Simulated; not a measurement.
# TiB3: candidate structures

Which of 2 starting structures gives the lowest energy for TiB3? Each is relaxed alike.

Program: an electronic-structure code. Level of theory: DFT PBE, scalar-relativistic, plane waves, PAW. These are calculated values, not measurements.

### Step 1. The system as given

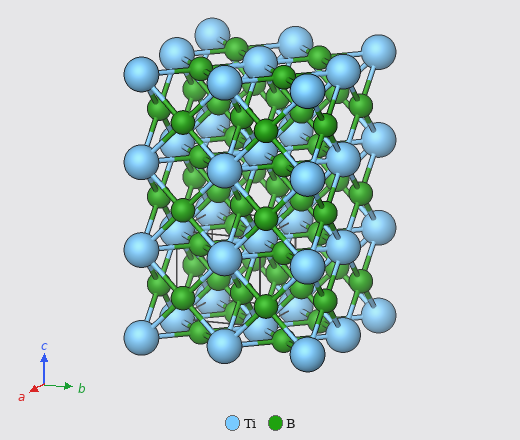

Start, viewed slightly off an axis; titanium blue, boron green. 2×2×3 cells are drawn. Atoms on the faces are drawn again on the opposite ones.

As a file:

```cif
data_structure
_symmetry_space_group_name_H-M 'P 1'
_symmetry_Int_Tables_number 1
_cell_length_a 3.2135
_cell_length_b 3.2135
_cell_length_c 3.2135
_cell_angle_alpha 90.000
_cell_angle_beta 90.000
_cell_angle_gamma 90.000
_cell_volume 33.18
loop_
_atom_site_label
_atom_site_type_symbol
_atom_site_fract_x
_atom_site_fract_y
_atom_site_fract_z
_atom_site_occupancy
Ti1 Ti 0.00000 0.00000 0.00000 1
B1 B 0.00000 0.50000 0.50000 1
B2 B 0.50000 0.00000 0.50000 1
B3 B 0.50000 0.50000 0.00000 1
```

This is candidate A: Cu3Au (L1_2) type (Pm-3m, No. 221).

### Step 2. Quick check of gap, pressure and forces (candidate A)

input.yaml

```yaml
crystal:
  lattice:
    - [3.2134985723, 0.0, 0.0]
    - [0.0, 3.2134985723, 0.0]
    - [0.0, 0.0, 3.2134985723]
  atoms:
    - { symbol: Ti, position: [0.0, 0.0, 0.0] }
    - { symbol: B, position: [0.0, 0.5, 0.5] }
    - { symbol: B, position: [0.5, 0.0, 0.5] }
    - { symbol: B, position: [0.5, 0.5, 0.0] }
basis:
  ecutwfc: 420
kpoints:
  mp_grid: { grid: [6, 6, 6] }
hamiltonian:
  xc: pbe
scf:
  occupations: { method: gaussian, width: 0.1 }
  lower_state_search: "off"
output:
  forces: true
  stress: true
  eigenvalues: true
```

Launch:

```bash
> dft run input.yaml --threads 1 --pin off --max-ram 2560MiB --backend cpu --events-out ev --progress --plain --runs-dir out
```

Output, shortened:

```text
[...]
SCF converged after 6 iterations
Free energy (F): -2966.568190 eV
[...]
E sigma→0 (E₀):  -2966.563195 eV
Entropy (-TS):   -0.009990 eV (-2.498 meV/atom)
Fermi energy:    14.631306 eV
[...]
--- Forces (eV/Å), atoms counted from 1 ---
  atom   1  Ti    -0.00000000    -0.00000000    -0.00000000
  atom   2  B      0.00000000     0.00000000     0.00000000
  atom   3  B      0.00000000     0.00000000    -0.00000000
  atom   4  B      0.00000000    -0.00000000    -0.00000000
[...]
--- Stress (GPa, compression-positive) ---
       -6.624357       0.000000       0.000000
        0.000000      -6.624357       0.000000
       -0.000000       0.000000      -6.624357
  P = ⅓ Tr σ = -6.6244 GPa (-66.244 kbar)
--- Band table (eV; the first three rows and the last of 20) ---
  k-point 0: bands = ["-41.9651", "-18.2950", "-18.2950", "-18.2950", "0.3391", "10.1213", "10.1213", "10.7778", "10.7778", "10.7778", "15.8126", "15.8126", "15.8126", "18.3692", "18.3692"]
[...]
```

Run time: 0.77 s. Hardware: 1 thread of Arm Neoverse V2, shared host; peak memory 0.27 GiB.

From the probe: pressure -6.6 GPa, largest force 0.00 eV/Å, gap on this mesh none (metal). Stress or forces are large, so a loose relaxation on a coarse mesh comes first.

### Step 3. A loose first relaxation (candidate A)

input.yaml, as its differences from that of step 2:

```diff
@@ -23 +23,6 @@
   eigenvalues: true
+relax:
+  adjacent_minimum: "off"
+  f_tol: 0.04
+  max_steps: 70
+  cell: { stress_tol: 0.4 }
```

Launch:

```bash
> dft run input.yaml --threads 1 --pin off --max-ram 2560MiB --backend cpu --events-out ev --progress --plain --runs-dir out
```

Output:

```text
Warning: RAYON_NUM_THREADS=1 ignored (pool sized by the plan → 1); use --threads N
Engine: dft, aarch64-unknown-linux-gnu
Pseudopotentials: kind: paw
Pseudopotential: Ti, paw, valence charge 12, recommended cutoff 420 eV (normal), Ti.paw
Pseudopotential: B, paw, valence charge 3, recommended cutoff 420 eV (normal), B.paw
Functional definition: PBE
  parameter kappa = 0.804
  parameter beta = 0.06672455060314922
  exchange = pbe_x(kappa = kappa, mu = beta*pi^2/3)
  correlation = pbe_c(beta = beta)
Crystal: 4 atoms, lattice volume = 33.184 Å³
Basis set: ecut = 420 eV, 619 PW (Γ), exchange–correlation on 48×48×48 points (8 copies of the dense FFT grid, shifted against one another)
Bands: 15, of which v1, the nominal top of the filled ones, is band 11 counted from 1 (10 counted from 0)
Symmetry: 48 space group operations
Space group: Pm-3m (ITA 221), of the structure as read, at distance tolerance 3.2e-5 Å
k-points: 20 of 216
Non-local potential: Ti, projectors of the file, l = 0: 3, l = 1: 2, l = 2: 3, l = 3: 1
Non-local potential: B, projectors of the file, l = 0: 2, l = 1: 2, l = 2: 1
PAW form: soft (Blöchl's): semilocal exchange-correlation on the pseudo side does not see the compensation charge
PAW one-centre angular grid: Ti, 590 points (default); XC on 64 Gauss nodes
PAW one-centre angular grid: B, 110 points (default); XC on 64 Gauss nodes
Initial density: superposition of atomic densities (neutral atoms: chi_scale 0, normalization atom), corrected by the library's trained network
Initial wavefunctions: pseudopotential atomic-orbital guess
Functional: x = pbe(κ = 0.804, μ = 0.2195149727645171), c = pbe(β = 0.06672455060314922)
SCF iter   1: F=—  HF=-2966.568618 eV  |F-HF|=—  |Δ(HF+E_count)|=         —  Δρ=5.50e-3  dr2=5.58e-3  ethr=1.77e-3  ⟨swp⟩=5.0  Hψ=1377  notcnv=0
preconditioner: auto → none  [metal: Δε(μ)=0.037 eV  Ē_g=8.313 eV  σ=0.100 eV  W_gap=0.21  n_scr=6 (ndim 8)  ℏωp=23.2 eV  f_vac=0.000  D(μ)=1.98/eV (n_scr^D=18)  sad-step TF]
SCF iter   2: F=—  HF=-2966.568387 eV  |F-HF|=—  |Δ(HF+E_count)|=   2.31e-4  Δρ=3.10e-3  dr2=1.85e-3  ethr=2.66e-5  ⟨swp⟩=1.2  Hψ=481  notcnv=0
SCF iter   3: F=—  HF=-2966.568210 eV  |F-HF|=—  |Δ(HF+E_count)|=   1.77e-4  Δρ=1.57e-4  dr2=5.20e-6  ethr=8.82e-6  ⟨swp⟩=2.4  Hψ=405  notcnv=0
SCF iter   4: F=—  HF=-2966.568190 eV  |F-HF|=—  |Δ(HF+E_count)|=   2.04e-5  Δρ=3.19e-5  dr2=2.04e-7  ethr=2.48e-8  ⟨swp⟩=2.3  Hψ=486  notcnv=0
iter 5 did not close the SCF: its close was put off for the readings that it lacked (scf_convergence_deferred on its scf_iter line)
SCF iter   5: F=-2966.568190 eV  HF=-2966.568190 eV  |F-HF|=2.69e-9  |Δ(HF+E_count)|=   7.51e-9  Δρ=4.11e-6  dr2=3.83e-9  ethr=9.70e-10  ⟨swp⟩=2.0  Hψ=478  notcnv=0
SCF iter   6: F=-2966.568190 eV  HF=-2966.568190 eV  |F-HF|=5.67e-10  |Δ(HF+E_count)|=  2.64e-10  Δρ=1.16e-6  dr2=6.89e-10  ethr=1.83e-11  ⟨swp⟩=2.5  Hψ=913  notcnv=0
SCF 1 converged in 6 iterations: F = -2966.568190 eV  dr2 = 6.89e-10
relax step   1: F+E_penalty+E_count = -2966.56818997 eV  Δ(F+E_penalty+E_count) = +0.000e0 eV  max|allowed force component| = 9.894e-30 eV/Å  Δτ_max = 0.0000 Å  P = -6.624 GPa  Ω = 33.184 Å³  (6 SCF iters, dr2 threshold 1.00e-7 eV, accepted)
Crystal: 4 atoms, lattice volume = 32.487 Å³
Initial density: handed on by an earlier stage of this run
Initial wavefunctions: those handed on with the density
iter 1 solved again at ethr=1.79e-6 eV; its pass at ethr=3.10e-3 eV (dr2=3.76e-4 eV) is discarded
SCF iter   1: F=—  HF=-2966.588123 eV  |F-HF|=—  |Δ(HF+E_count)|=         —  Δρ=1.15e-3  dr2=3.65e-4  ethr=1.79e-6  ⟨swp⟩=2.0  Hψ=1891  notcnv=0
preconditioner: auto → none  [metal: Δε(μ)=0.027 eV  Ē_g=8.479 eV  σ=0.100 eV  W_gap=0.15  n_scr=6 (ndim 8)  ℏωp=23.5 eV  f_vac=0.000  D(μ)=1.93/eV (n_scr^D=18)]
SCF iter   2: F=—  HF=-2966.588035 eV  |F-HF|=—  |Δ(HF+E_count)|=   8.73e-5  Δρ=4.87e-4  dr2=5.65e-5  ethr=1.74e-6  ⟨swp⟩=2.0  Hψ=409  notcnv=0
SCF iter   3: F=—  HF=-2966.588034 eV  |F-HF|=—  |Δ(HF+E_count)|=   1.01e-6  Δρ=4.88e-5  dr2=4.64e-7  ethr=2.69e-7  ⟨swp⟩=2.0  Hψ=422  notcnv=0
iter 4 did not close the SCF: its close was put off for the readings that it lacked (scf_convergence_deferred on its scf_iter line)
SCF iter   4: F=-2966.588035 eV  HF=-2966.588035 eV  |F-HF|=2.80e-8  |Δ(HF+E_count)|=   3.56e-7  Δρ=9.65e-6  dr2=3.08e-8  ethr=2.21e-9  ⟨swp⟩=2.7  Hψ=483  notcnv=0
iter 5 did not close the SCF: its close was put off for the readings that it lacked (scf_convergence_deferred on its scf_iter line)
SCF iter   5: F=-2966.588035 eV  HF=-2966.588035 eV  |F-HF|=6.02e-10  |Δ(HF+E_count)|=   1.04e-9  Δρ=1.71e-6  dr2=7.85e-10  ethr=1.47e-10  ⟨swp⟩=2.9  Hψ=499  notcnv=0
SCF iter   6: F=-2966.588035 eV  HF=-2966.588035 eV  |F-HF|=4.55e-13  |Δ(HF+E_count)|=  1.56e-10  Δρ=1.86e-7  dr2=4.07e-12  ethr=3.74e-12  ⟨swp⟩=1.0  Hψ=888  notcnv=0
SCF 2 converged in 6 iterations: F = -2966.588035 eV  dr2 = 4.07e-12
relax step   2: F+E_penalty+E_count = -2966.58803480 eV  Δ(F+E_penalty+E_count) = -1.984e-2 eV  max|allowed force component| = 1.413e-30 eV/Å  Δτ_max = 0.0000 Å  P = -1.939 GPa  Ω = 32.487 Å³  energy of the carried Pulay correction = +1.021e-3 eV  (6 SCF iters, dr2 threshold 4.00e-7 eV, accepted)
Crystal: 4 atoms, lattice volume = 32.207 Å³
iter 1 solved again at ethr=3.40e-7 eV; its pass at ethr=3.10e-3 eV (dr2=7.13e-5 eV) is discarded
SCF iter   1: F=—  HF=-2966.590093 eV  |F-HF|=—  |Δ(HF+E_count)|=         —  Δρ=4.87e-4  dr2=6.41e-5  ethr=3.40e-7  ⟨swp⟩=2.1  Hψ=1830  notcnv=0
preconditioner: auto → none  [metal: Δε(μ)=0.020 eV  Ē_g=8.541 eV  σ=0.100 eV  W_gap=0.11  n_scr=6 (ndim 8)  ℏωp=23.6 eV  f_vac=0.000  D(μ)=1.91/eV (n_scr^D=18)]
SCF iter   2: F=—  HF=-2966.590075 eV  |F-HF|=—  |Δ(HF+E_count)|=   1.79e-5  Δρ=2.08e-4  dr2=1.01e-5  ethr=3.05e-7  ⟨swp⟩=2.0  Hψ=415  notcnv=0
iter 3 did not close the SCF: its close was put off for the readings that it lacked (scf_convergence_deferred on its scf_iter line)
SCF iter   3: F=-2966.590075 eV  HF=-2966.590075 eV  |F-HF|=4.15e-8  |Δ(HF+E_count)|=   1.24e-7  Δρ=1.99e-5  dr2=7.29e-8  ethr=4.82e-8  ⟨swp⟩=2.0  Hψ=424  notcnv=0
iter 4 did not close the SCF: its close was put off for the readings that it lacked (scf_convergence_deferred on its scf_iter line)
SCF iter   4: F=-2966.590075 eV  HF=-2966.590075 eV  |F-HF|=5.13e-9  |Δ(HF+E_count)|=   6.08e-8  Δρ=3.96e-6  dr2=5.51e-9  ethr=3.47e-10  ⟨swp⟩=2.7  Hψ=498  notcnv=0
iter 5 did not close the SCF: its close was put off for the readings that it lacked (scf_convergence_deferred on its scf_iter line)
SCF iter   5: F=-2966.590075 eV  HF=-2966.590075 eV  |F-HF|=1.08e-10  |Δ(HF+E_count)|=  5.66e-10  Δρ=7.09e-7  dr2=1.37e-10  ethr=2.63e-11  ⟨swp⟩=2.8  Hψ=494  notcnv=0
SCF iter   6: F=-2966.590075 eV  HF=-2966.590075 eV  |F-HF|=9.09e-13  |Δ(HF+E_count)|=  1.36e-11  Δρ=7.88e-8  dr2=7.52e-13  ethr=1.00e-12  ⟨swp⟩=1.0  Hψ=817  notcnv=0
SCF 3 converged in 6 iterations: F = -2966.590075 eV  dr2 = 7.52e-13
relax step   3: F+E_penalty+E_count = -2966.59007522 eV  Δ(F+E_penalty+E_count) = -2.040e-3 eV  max|allowed force component| = 4.396e-31 eV/Å  Δτ_max = 0.0000 Å  P = +0.095 GPa  Ω = 32.207 Å³  energy of the carried Pulay correction = +1.437e-3 eV  (6 SCF iters, dr2 threshold 4.00e-7 eV, accepted)
Initial wavefunctions: pseudopotential atomic-orbital guess (no wavefunctions were taken with the density)
iter 1 solved again at ethr=2.96e-9 eV; its pass at ethr=3.10e-3 eV (dr2=6.22e-7 eV) is discarded
SCF iter   1: F=—  HF=-2966.588690 eV  |F-HF|=—  |Δ(HF+E_count)|=         —  Δρ=8.24e-5  dr2=2.70e-7  ethr=2.96e-9  ⟨swp⟩=3.1  Hψ=2303  notcnv=0
SCF iter   2: F=—  HF=-2966.588687 eV  |F-HF|=—  |Δ(HF+E_count)|=   3.71e-6  Δρ=4.14e-5  dr2=5.86e-8  ethr=1.29e-9  ⟨swp⟩=2.9  Hψ=497  notcnv=0
iter 3 did not close the SCF: its close was put off for the readings that it lacked (scf_convergence_deferred on its scf_iter line)
SCF iter   3: F=-2966.588687 eV  HF=-2966.588687 eV  |F-HF|=4.48e-9  |Δ(HF+E_count)|=   3.05e-7  Δρ=5.65e-6  dr2=1.93e-9  ethr=2.79e-10  ⟨swp⟩=2.0  Hψ=429  notcnv=0
iter 4 did not close the SCF: its close was put off for the readings that it lacked (scf_convergence_deferred on its scf_iter line)
SCF iter   4: F=-2966.588687 eV  HF=-2966.588687 eV  |F-HF|=0.00e0  |Δ(HF+E_count)|=   5.27e-9  Δρ=3.59e-7  dr2=1.78e-11  ethr=9.17e-12  ⟨swp⟩=2.0  Hψ=429  notcnv=0
iter 5 did not close the SCF: its close was put off for the readings that it lacked (scf_convergence_deferred on its scf_iter line)
SCF iter   5: F=-2966.588687 eV  HF=-2966.588687 eV  |F-HF|=9.09e-13  |Δ(HF+E_count)|=  9.09e-13  Δρ=2.14e-8  dr2=6.21e-14  ethr=1.00e-12  ⟨swp⟩=1.0  Hψ=300  notcnv=0
iter 6 did not close the SCF: its close was put off for the readings that it lacked (scf_convergence_deferred on its scf_iter line)
SCF iter   6: F=-2966.588687 eV  HF=-2966.588687 eV  |F-HF|=4.55e-13  |Δ(HF+E_count)|=  4.55e-13  Δρ=3.28e-9  dr2=1.69e-15  ethr=1.00e-12  ⟨swp⟩=1.0  Hψ=300  notcnv=0
SCF iter   7: F=-2966.588687 eV  HF=-2966.588687 eV  |F-HF|=9.09e-13  |Δ(HF+E_count)|=  9.09e-13  Δρ=5.82e-10  dr2=9.36e-17  ethr=1.00e-12  ⟨swp⟩=1.0  Hψ=680  notcnv=0
SCF 4 converged in 7 iterations: F = -2966.588687 eV  dr2 = 9.36e-17
relax step   4: F+E_penalty+E_count = -2966.58868686 eV  Δ(F+E_penalty+E_count) = +1.388e-3 eV  max|allowed force component| = 6.451e-31 eV/Å  Δτ_max = 0.0000 Å  P = +0.045 GPa  Ω = 32.207 Å³  stress off target by 4.49e-2 GPa  SCF on the basis re-selected at this cell (its energy is not comparable with the rows above)  (7 SCF iters)
basis re-selected at this cell: Δ(F+E_penalty+E_count) = +1.388e-3 eV, ΔP = -0.050 GPa vs the last step (what re-selecting the basis moved, of the pressure what is left beyond the Pulay correction that the steps carried, after the strain that the cell walked since its last selection, with what the two solves' SCF thresholds leave and, on support functions, any second-order correction that the steps lacked; it is no measure of the basis error at this ecutwfc). This SCF's stress stands 4.49e-2 GPa from its target on what of the cell is left free (relax.cell.stress_tol is 4.00e-1 GPa) and its largest allowed force component is 6.45e-31 eV/Å (relax.f_tol is 4.00e-2 eV/Å): within both
SCF converged after 7 iterations
Free energy (F): -2966.588687 eV
Harris-Foulkes:  -2966.588687 eV  (|F-HF|=9.09e-13)
Internal energy: -2966.579143 eV  (E = F + TS)
E sigma→0 (E₀):  -2966.583915 eV
Entropy (-TS):   -0.009544 eV (-2.386 meV/atom)
Fermi energy:    15.169150 eV
--- Per-component energies (eV) ---
  E_band       = -70.434869
  E_kinetic    = 418.924662
  E_local      = -876.001219  (includes V_loc(G=0)·N_el)
  E_nonlocal   = 41.779856
  E_hartree    = 381.968431
  E_xc         = -195.442607
  E_vxc        = -238.818212  (∫ρ·V_xc dr)
  E_paw        = -1283.970312  (= ΣΔE_a)
  E_vpaw       = -180.256929  (= ΣTr[D̂ρ^β])
  E_aug_tail   = 0.000110  (compensation charges beyond the density's cutoff)
  E_ewald      = -1453.838064
  E_smearing   = -0.009544  (= −TS)
  E_closure    = -0.000000  (closes the sum)
  Σ components = -2966.588687   (vs F -2966.588687, Δ=0.00e0)
--- Forces (eV/Å), atoms counted from 1 ---
  atom   1  Ti     0.00000000    -0.00000000    -0.00000000
  atom   2  B      0.00000000    -0.00000000    -0.00000000
  atom   3  B     -0.00000000     0.00000000     0.00000000
  atom   4  B      0.00000000     0.00000000     0.00000000
  max |Σ_I F_I| component: 1.48e-31 eV/Å
--- Stress (GPa, compression-positive) ---
        0.044928      -0.000000      -0.000000
       -0.000000       0.044928      -0.000000
       -0.000000      -0.000000       0.044928
  P = ⅓ Tr σ = 0.0449 GPa (0.449 kbar)
--- Band table (eV; the first three rows and the last of 20) ---
  k-point 0: bands = ["-41.3952", "-17.7358", "-17.7358", "-17.7358", "0.6120", "10.5367", "10.5367", "11.1925", "11.1925", "11.1925", "16.3474", "16.3474", "16.3474", "18.9404", "18.9404"]
  k-point 1: bands = ["-41.3906", "-17.7964", "-17.7284", "-17.7284", "1.0005", "8.5183", "10.6773", "11.1018", "11.1018", "12.9043", "15.8242", "15.8242", "16.4089", "17.8880", "19.9798"]
  k-point 2: bands = ["-41.3814", "-17.9156", "-17.7133", "-17.7133", "2.1018", "6.1049", "10.8545", "10.8545", "11.0082", "15.0176", "15.6275", "15.6275", "16.5067", "16.5359", "19.9279"]
  k-point 19: bands = ["-41.3395", "-17.9097", "-17.9097", "-17.9097", "7.3723", "7.7001", "7.7001", "7.7001", "10.1681", "10.1681", "10.1681", "17.7640", "17.7640", "20.5886", "20.5886"]
--- Relaxed structure (3 steps of the walk, 3 accepted, 1 SCFs on fresh bases) ---
  F+E_penalty+E_count = -2966.58868686 eV   max|allowed force component| = 6.451e-31 eV/Å   (the final SCF, on the basis selected at the relaxed cell)
  cell:  # Å, volume = 32.2072 Å³
    - [3.1816395137028164, -1.9259299443872356e-34, 6.419766481290786e-35]
    - [-1.9259299443872356e-34, 3.1816395137028164, 0.0]
    - [6.419766481290786e-35, 0.0, 3.1816395137028164]
  atoms:
    - { symbol: Ti, position: [-3.9954998185639846e-35, 1.1237343239713091e-35, -9.988749546411291e-36] }
    - { symbol: B, position: [-3.9954998185646095e-35, 0.5, 0.5] }
    - { symbol: B, position: [0.5, 2.622046755932969e-35, 0.5] }
    - { symbol: B, position: [0.5, 0.5, 2.996624863923359e-35] }
```

Wall time 3.3 s (1 thread of Arm Neoverse V2, shared host); peak memory 0.28 GiB.

Step by step:

```csv
step,energy from step 1 (eV/cell),largest force component (eV/Å),pressure (GPa),volume (Å³)
1,0.0000,0.0000,-6.62,33.18
2,-0.0198,0.0000,-1.94,32.49
3,-0.0219,0.0000,0.09,32.21
4,-0.0205,0.0000,0.04,32.21
```

Step 1 is the start. Step 4 repeats the geometry before it on a plane-wave basis chosen anew for that cell, so its energy need not be comparable with the rows above.

|  | before | after | change |
| --- | --- | --- | --- |
| a (Å) | 3.213 | 3.182 | -1.0 % |
| b (Å) | 3.213 | 3.182 | -1.0 % |
| c (Å) | 3.213 | 3.182 | -1.0 % |
| volume (Å³/atom) | 8.30 | 8.05 | -2.9 % |
| shortest distance (Å) | 2.272 | 2.250 | -1.0 % |
| space group (0.01 Å) | Pm-3m | Pm-3m | same |

Forces and stress were held to the start's 48 operations: a distortion of lower symmetry was not tested.

### Step 4. The relaxation (candidate A)

input.yaml

```yaml
crystal:
  lattice:
    - [3.1816395137, 0.0, 0.0]
    - [0.0, 3.1816395137, 0.0]
    - [0.0, 0.0, 3.1816395137]
  atoms:
    - { symbol: Ti, position: [0.0, 0.0, 0.0] }
    - { symbol: B, position: [0.0, 0.5, 0.5] }
    - { symbol: B, position: [0.5, 0.0, 0.5] }
    - { symbol: B, position: [0.5, 0.5, 0.0] }
basis:
  ecutwfc: 420
kpoints:
  mp_grid: { grid: [14, 14, 14] }
hamiltonian:
  xc: pbe
scf:
  occupations: { method: gaussian, width: 0.1 }
output:
  forces: true
  stress: true
  eigenvalues: true
relax:
  adjacent_minimum: "off"
  f_tol: 0.01
  max_steps: 80
  cell: { stress_tol: 0.05 }
```

Launch:

```bash
> dft run input.yaml --threads 1 --pin off --max-ram 2560MiB --backend cpu --events-out ev --progress --plain --runs-dir out
```

Output, shortened:

```text
Warning: RAYON_NUM_THREADS=1 ignored (pool sized by the plan → 1); use --threads N
[...]
Pseudopotentials: kind: paw
Pseudopotential: Ti, paw, valence charge 12, recommended cutoff 420 eV (normal), Ti.paw
Pseudopotential: B, paw, valence charge 3, recommended cutoff 420 eV (normal), B.paw
Functional definition: PBE
[...]
Crystal: 4 atoms, lattice volume = 32.207 Å³
[...]
--- Relaxed structure (1 steps of the walk, 1 accepted, 1 SCFs on fresh bases) ---
  F+E_penalty+E_count = -2966.57078817 eV   max|allowed force component| = 4.815e-30 eV/Å   (the final SCF, on the basis selected at the relaxed cell)
  cell:  # Å, volume = 32.2072 Å³
    - [3.1816395137, 0.0, 0.0]
    - [0.0, 3.1816395137, 0.0]
    - [0.0, 0.0, 3.1816395137]
  atoms:
    - { symbol: Ti, position: [0.0, 0.0, 0.0] }
    - { symbol: B, position: [0.0, 0.5, 0.5] }
    - { symbol: B, position: [0.5, 0.0, 0.5] }
    - { symbol: B, position: [0.5, 0.5, 0.0] }
```

Run time: 7.1 s. Hardware: 1 thread of Arm Neoverse V2, shared host; peak memory 0.34 GiB.

The steps of the relaxation:

```csv
step,E - E(step 1) (eV/cell),largest force component (eV/Å),pressure (GPa),volume (Å³)
1,0.0000,0.0000,-0.01,32.21
2,0.0000,0.0000,-0.01,32.21
```

Step 1 is the start. Step 2 repeats the geometry before it on a plane-wave basis chosen anew for that cell, so its energy need not be comparable with the rows above.

|  | before | after | change |
| --- | --- | --- | --- |
| a (Å) | 3.182 | 3.182 | 0.0 % |
| b (Å) | 3.182 | 3.182 | 0.0 % |
| c (Å) | 3.182 | 3.182 | 0.0 % |
| volume (Å³/atom) | 8.05 | 8.05 | 0.0 % |
| shortest distance (Å) | 2.250 | 2.250 | 0.0 % |
| space group (0.01 Å) | Pm-3m | Pm-3m | same |

Forces and stress were held to the start's 48 operations: a distortion of lower symmetry was not tested.

### Step 5. Candidate B: Ni3Sn (D0_19) type (P6_3/mmc, No. 194)

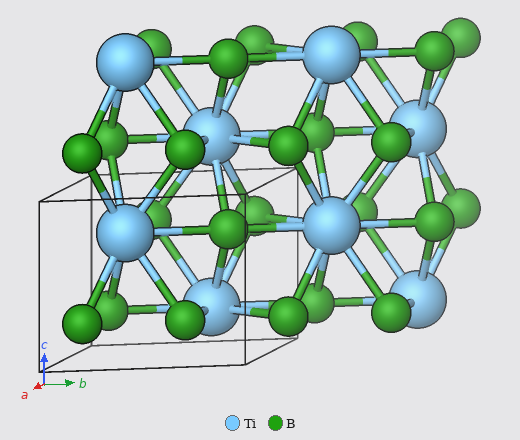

The start of candidate B, seen slightly off an axis (titanium blue, boron green); 1×2×2 cells, with atoms on the faces drawn twice.

```
CELL_PARAMETERS angstrom
4.62752 0.00000 0.00000
-2.31376 4.00755 0.00000
0.00000 0.00000 3.71429
ATOMIC_POSITIONS crystal
Ti 0.33333 0.66667 0.25000
Ti 0.66667 0.33333 0.75000
B 0.83300 0.66600 0.25000
B 0.16700 0.83300 0.75000
B 0.33400 0.16700 0.25000
B 0.16700 0.33400 0.75000
B 0.83300 0.16700 0.25000
B 0.66600 0.83300 0.75000
```

### Step 6. A first look at the start (candidate B)

input.yaml

```yaml
crystal:
  lattice:
    - [4.6275152379, 0.0, 0.0]
    - [-2.3137576189, 4.0075457524, 0.0]
    - [0.0, 0.0, 3.7142949684]
  atoms:
    - { symbol: Ti, position: [0.3333333333, 0.6666666667, 0.25] }
    - { symbol: Ti, position: [0.6666666667, 0.3333333333, 0.75] }
    - { symbol: B, position: [0.833, 0.666, 0.25] }
    - { symbol: B, position: [0.167, 0.833, 0.75] }
    - { symbol: B, position: [0.334, 0.167, 0.25] }
    - { symbol: B, position: [0.167, 0.334, 0.75] }
    - { symbol: B, position: [0.833, 0.167, 0.25] }
    - { symbol: B, position: [0.666, 0.833, 0.75] }
basis:
  ecutwfc: 420
kpoints:
  mp_grid: { grid: [6, 6, 6] }
hamiltonian:
  xc: pbe
scf:
  occupations: { method: gaussian, width: 0.1 }
  lower_state_search: "off"
output:
  forces: true
  stress: true
  eigenvalues: true
```

Launch:

```bash
> dft run input.yaml --threads 1 --pin off --max-ram 2560MiB --backend cpu --events-out ev --progress --plain --runs-dir out
```

Output, shortened:

```text
[...]
SCF converged after 6 iterations
Free energy (F): -5931.514695 eV
[...]
E sigma→0 (E₀):  -5931.501390 eV
Entropy (-TS):   -0.026610 eV (-3.326 meV/atom)
Fermi energy:    13.755985 eV
[...]
--- Forces (eV/Å), atoms counted from 1 ---
  atom   1  Ti     0.00000000    -0.00000000     0.00000000
  atom   2  Ti     0.00000000     0.00000000     0.00000000
  atom   3  B      0.00000000     2.63471354     0.00000000
[...]
  atom   5  B     -2.28172886    -1.31735677     0.00000000
  atom   6  B     -0.00000000    -2.63471354     0.00000000
  atom   7  B      2.28172886    -1.31735677     0.00000000
  atom   8  B      2.28172886     1.31735677     0.00000000
[...]
--- Stress (GPa, compression-positive) ---
      -14.592967      -0.000000       0.000000
       -0.000000     -14.592967       0.000000
        0.000000       0.000000      -1.635176
  P = ⅓ Tr σ = -10.2737 GPa (-102.737 kbar)
--- Band table (eV; the first three rows and the last of 28) ---
[...]
```

It took 3.3 s on 1 thread of Arm Neoverse V2, shared host; peak memory 0.34 GiB.

Read-out: pressure -10.3 GPa, largest force 2.63 eV/Å, gap on this mesh none (metal). Stress or forces are large, so a loose relaxation on a coarse mesh comes first.

(Continued in part 2 of 3.)
